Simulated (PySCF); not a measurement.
## Electronic structure of C$_{3}$H$_{4}$NO (SMILES [N]=C[C@H]1CO1) (doublet) in real space

The calculation's input:

```
{"job": {"kind": "epr", "basis": "pcH-1"}, "charge": 0, "multiplicity": 2}
N     -1.380105    -0.783852    -1.843792
C     -0.981784    -0.661543    -0.698624
C      0.400484    -0.262579    -0.269551
C      0.557750     0.799754     0.736204
O      0.786052    -0.543537     1.034777
H     -1.636172    -0.831311     0.169304
H      1.158801    -0.389190    -1.036347
H      1.433864     1.436257     0.698623
H     -0.325327     1.241994     1.184225
```

Command:

```sh
OMP_NUM_THREADS=1 python probes_run.py task.json out
```

Geometry: GFN2-xTB.

Level of theory: PySCF, UKS B3LYP, pcH-1 on C H N O, non-relativistic, mean-field spin-orbit, GIAO.

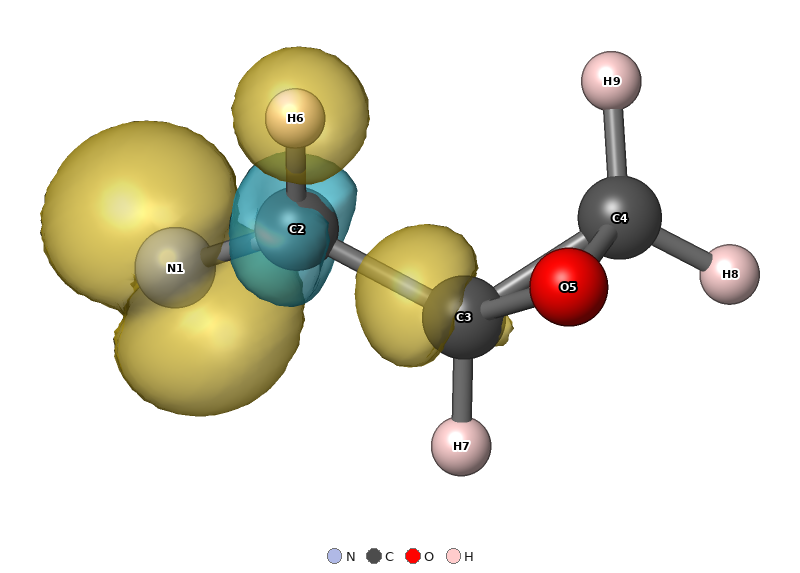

Figure 1. Isosurfaces of the spin density at +0.04 (yellow) and −0.04 e/Å³ (cyan), seen at a tilt.

Where is the unpaired spin?

Answer. The unpaired spin (1 electron) lies mostly on N1 (about 0.8) and H6 (about 0.1), in electrons by Hirshfeld's partition.

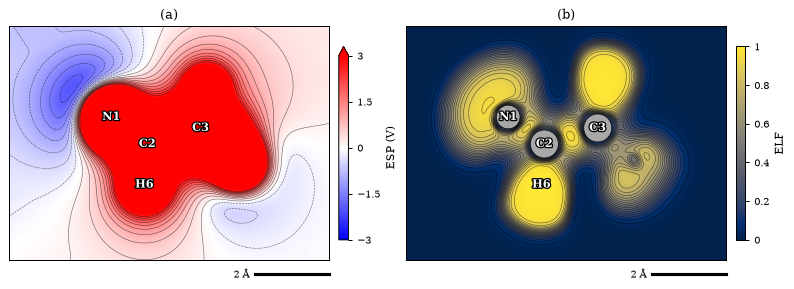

Figure 2. (a) electrostatic potential; (b) electron localisation function on the plane of atoms N1, C2 and H6. Grey discs cover the atomic cores in the ELF map.

Describe what can be read from this map.

Answer.
- Atoms in the plane: N, C and H.
- C–N (1.22 Å): the ELF peaks at about 0.90 between the atoms (a short, multiple covalent bond).
- C–C (1.50 Å): the ELF peaks at about 0.95 between the atoms: a shared electron pair.
- C–H (1.10 Å): the ELF climbs to about 1 towards the hydrogen, as it does in any bond to H: a covalent bond by its length.
- The ELF also peaks beside N1, away from the bonds: non-bonding electrons, paired or unpaired.
- In this plane, outside the dense part of the molecule, the potential is most negative (−2.0 V) near N1.

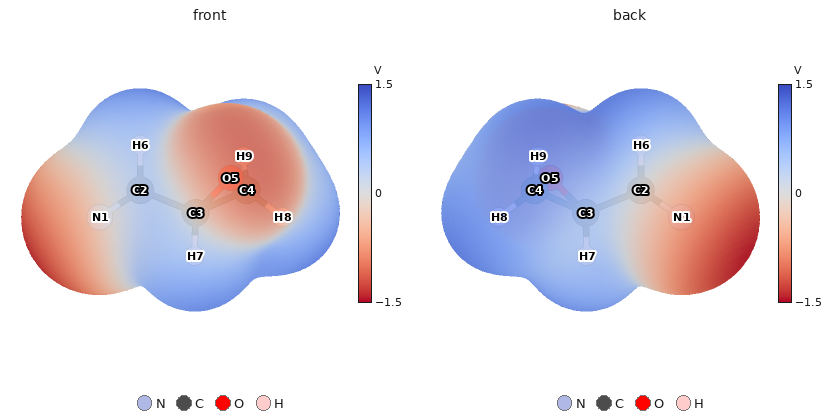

Figure 3. The molecular electrostatic potential painted on the density surface at 0.001 e/bohr³, seen from the front and from behind; red is negative and blue positive.

Where is the surface potential most negative and most positive?

Answer. The most negative region (about −1.4 V, or −32 kcal/mol for a unit charge) lies over N1, the most positive (about +1.1 V, or +25 kcal/mol for a unit charge) over H6, H8 and H9. N1 is a likely acceptor of a hydrogen bond.

Cost: the PySCF run behind this (9 atoms in its input) needed 16 s of wall time on one thread of Arm Neoverse V1, with a peak memory of 0.59 GiB. The host was shared with other jobs.
